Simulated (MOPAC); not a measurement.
# GaHClO (SMILES [O][GaH][Cl]): MNDO

Aim: a geometry optimisation of GaHClO. 

The results are computed with MOPAC 23.2.5.

14 further runs of the same task are left out: 1 that didn't finish, 13 set aside as unsound or not needed.

## 1. The structure to begin with

The species is GaHClO (4 atoms), meant as a doublet with charge 0. SMILES: `[O][GaH][Cl]`. All atoms were displaced at random from a relaxed shape. The run starts from this shape.

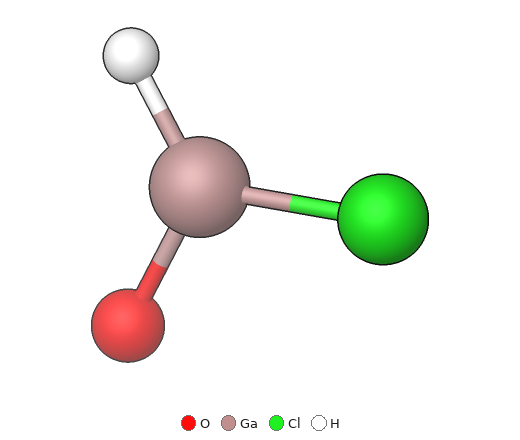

The structure, seen from a chosen angle (oxygen red, gallium pink, chlorine green, hydrogen white).

## 2. A structure relaxation at MNDO

calc.mop

```
MNDO DISP CYCLES=300 BONDS UHF EF CHARGE=0 GNORM=0.05 DOUBLET GRADIENTS THREADS=1 AUX(PRECISION=6)
ClGaHO
[O][GaH][Cl]
O     -1.726244    -0.122842    -0.225629
Ga     0.030217     0.123537    -0.078773
Cl     1.063576    -1.554514     0.701717
H      0.724786     1.470526    -0.451075
```

Run with:

```
$ mopac calc.mop
```

calc.out:

```text
MOPAC v23.2.5
MNDO CALCULATION RESULTS
[...]
 *  GNORM      - EXIT WHEN GRADIENT NORM DROPS BELOW 0.050
[...]
           Empirical Formula: H O Ga Cl  =     4 atoms
      MOLECULAR POINT GROUP   :   Cs
[...]
 CYCLE:     1 TIME:   0.012 TIME LEFT:  2.00D  GRAD.:    80.475 HEAT:  53.72394
[...]
 CYCLE:    27 TIME:   0.004 TIME LEFT:  2.00D  GRAD.:     0.033 HEAT:  49.41299
[...]
     SCF FIELD WAS ACHIEVED
[...]
                              SUM =         49.41299 KCAL/MOL = FINAL HEAT OF FORMATION
          TOTAL ENERGY            =       -746.07676 EV
          ELECTRONIC ENERGY       =      -1230.41388 EV
          CORE-CORE REPULSION     =        484.33712 EV
          COSMO AREA              =         99.73 SQUARE ANGSTROMS
          COSMO VOLUME            =         82.86 CUBIC ANGSTROMS
          GRADIENT NORM           =          0.03275          =       0.01638 PER ATOM
          IONIZATION POTENTIAL    =         11.314258 EV
          ALPHA SOMO LUMO (EV)    =        -12.080 -3.295
          BETA  SOMO LUMO (EV)    =        -11.314 -3.042
          NO. OF ALPHA ELECTRONS  =          9
          NO. OF BETA  ELECTRONS  =          8
          MOLECULAR WEIGHT        =        122.1953         POINT GROUP:  Cs
[...]
                             CARTESIAN COORDINATES
   1    O       -1.768715796    -0.177339370    -0.215748100
   2   Ga        0.068716074     0.147738896    -0.075514895
   3   Cl        1.034914996    -1.581768134     0.705109064
   4    H        0.743753702     1.647985570    -0.537661308
           Empirical Formula: H O Ga Cl  =     4 atoms
      MOLECULAR POINT GROUP   :   Cs
[...]
              NET ATOMIC CHARGES AND DIPOLE CONTRIBUTIONS
  ATOM NO.   TYPE          CHARGE      No. of ELECS.   s-Pop       p-Pop
    1          O          -0.369149        6.3691     1.93626     4.43288
    2         Ga           0.728653        2.2713     0.88617     1.38517
    3         Cl          -0.434559        7.4346     1.97597     5.45858
    4          H           0.075055        0.9249     0.92494
 DIPOLE           X         Y         Z       TOTAL
 POINT-CHG.     1.485     4.727    -1.547     5.191
 HYBRID        -0.090    -0.674     0.238     0.720
 SUM            1.395     4.053    -1.309     4.482
[...]
                    (S**2)  =    0.804759
[...]
 * JOB ENDED NORMALLY *
[...]
```

Wall time 0.1 s (1 thread of Intel Xeon 6975P-C (Granite Rapids), shared host).

Steps, from the record of the run:

```
step  energy from the first frame kept (eV)  largest force (eV/Å)
   0                                 0.0000                2.5530
   2                                -0.1604                0.6880
   4                                -0.1805                0.0995
   6                                -0.1847                0.1327
   8                                -0.1866                0.0156
  10                                -0.1866                0.0870
  12                                -0.1868                0.0219
  14                                -0.1869                0.0099
  16                                -0.1869                0.0148
  18                                -0.1869                0.0040
  20                                -0.1869                0.0027
  22                                -0.1869                0.0026
  24                                -0.1869                0.0029
  26                                -0.1869                0.0011
```

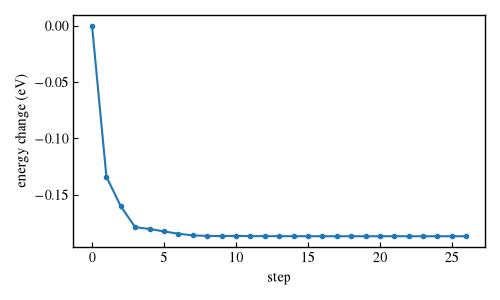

Energy along the run.

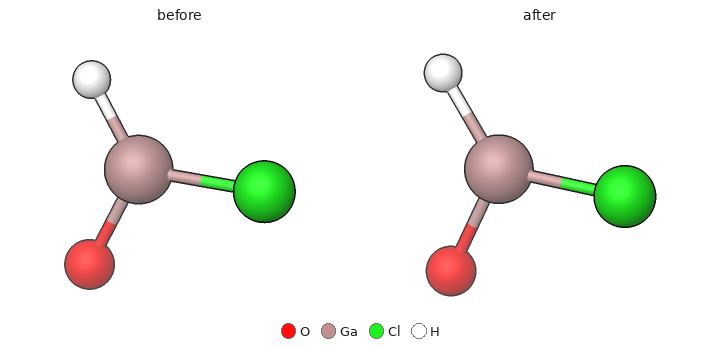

Before and after, at one scale.

After the run. Bond lengths: O1–Ga2 1.871 Å, Ga2–Cl3 2.129 Å, Ga2–H4 1.709 Å. Angles: O1–Ga2–Cl3 109.4°, O1–Ga2–H4 121.3°, Cl3–Ga2–H4 129.3°.

## 3. Results

At MNDO:

```
                  quantity          value
   total energy at the end   -27.41782 Eh
             dipole moment         4.48 D
HOMO energy (over α and β)      -11.31 eV
LUMO energy (over α and β)       -3.29 eV
         heat of formation  49.4 kcal/mol
                      ⟨S²⟩          0.805
```

At the final geometry: Bond lengths: O1–Ga2 1.871 Å, Ga2–Cl3 2.129 Å, Ga2–H4 1.709 Å. Angles: O1–Ga2–Cl3 109.4°, O1–Ga2–H4 121.3°, Cl3–Ga2–H4 129.3°. The optimisation took 26 steps and changed the energy by -0.187 eV.
